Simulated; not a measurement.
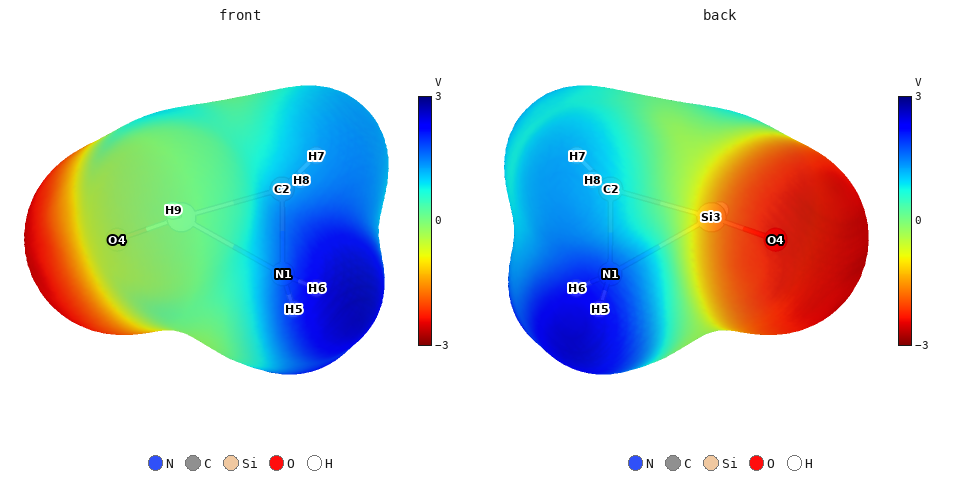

Figure 1: CH₅NOSi. The electrostatic potential painted on the density surface at 0.002 e/bohr³, seen from the front and from behind; red is negative and blue positive.

Level of theory: RKS revPBE-D4/6-31G* in the program.

The calculation's input:

```
crystal:
  periodic: [false, false, false]
  atoms:
    - { symbol: "N", position_ang: [-0.36992, 1.28929, 0.07503] }
    - { symbol: C, position_ang: [-0.21282, -0.08001, 0.57283] }
    - { symbol: Si, position_ang: [0.82246, -1.07105, -0.68152] }
    - { symbol: O, position_ang: [0.33842, -2.33675, -1.34302] }
    - { symbol: H, position_ang: [-0.93799, 1.29229, -0.76538] }
    - { symbol: H, position_ang: [-0.84084, 1.86871, 0.76223] }
    - { symbol: H, position_ang: [0.30284, -0.01232, 1.53584] }
    - { symbol: H, position_ang: [-1.17411, -0.58153, 0.76777] }
    - { symbol: H, position_ang: [2.07196, -0.36863, -0.92378] }
basis:
  gaussian: { orbitals: "6-31G*" }
hamiltonian:
  xc: revpbe
  dispersion: d4
relax:
  f_tol: 0.015
  max_steps: 40
output:
  orbitals: {}
```

Command:

```sh
dft run input.yaml --threads 1 --pin off --max-ram 2048MiB --backend cpu --events-out ev --progress --plain --runs-dir out
```

The fields are those of the relaxed geometry.

### Where is the surface potential most negative and most positive?

The most negative region (about −2.7 V) lies over O4, the most positive (about +2.7 V) over H6. O4 is a likely acceptor of a hydrogen bond.

Cost: the revPBE-D4/6-31G* relaxation behind this (9 atoms in its input) needed 1.7 min of wall time on one thread (processor not recorded). The program was a development build.
